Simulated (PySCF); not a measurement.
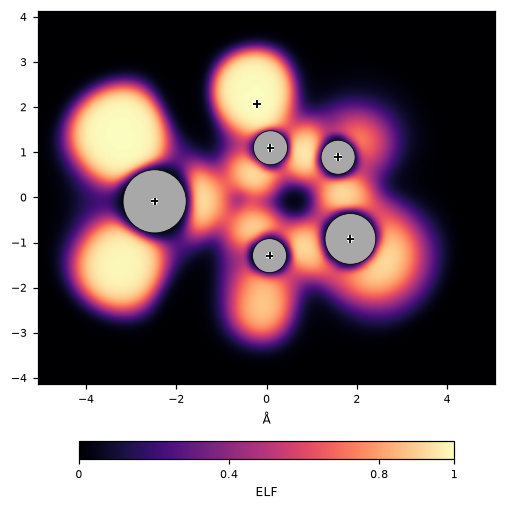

The electron localisation function on a plane through atoms (crosses mark nuclei in the plane; grey discs cover the cores).

These are results of PBE0/pcSseg-1, SCF density, gas phase, non-relativistic in PySCF, not measurements.

Candidates:
A. C$_{4}$H$_{12}$SSi$_{2}$ (SMILES [SiH3]C1([SiH3])CCSC1)
B. C$_{5}$H$_{6}$F$_{3}$N (SMILES [H]/N=C(/C)CC(F)=C(F)F)

> Which system is this?

Candidate A: C$_{4}$H$_{12}$SSi$_{2}$ on the plane of atoms C5, S6 and C7, which holds Si, C, S and H. C–C (1.52 Å): the ELF peaks at about 0.95 between the atoms, as expected for localised, covalent bonding. C–S (1.83 Å): the ELF peaks at about 0.90 between the atoms; a covalent bond.

Of two timed runs behind this (PBE0/pcSseg-1 NMR shielding; inputs of 15 to 19 atoms), the shorter needed 54 s of wall time and the longer 71 s, on one thread of Arm Neoverse N1. The hosts were shared, so the times are rough.
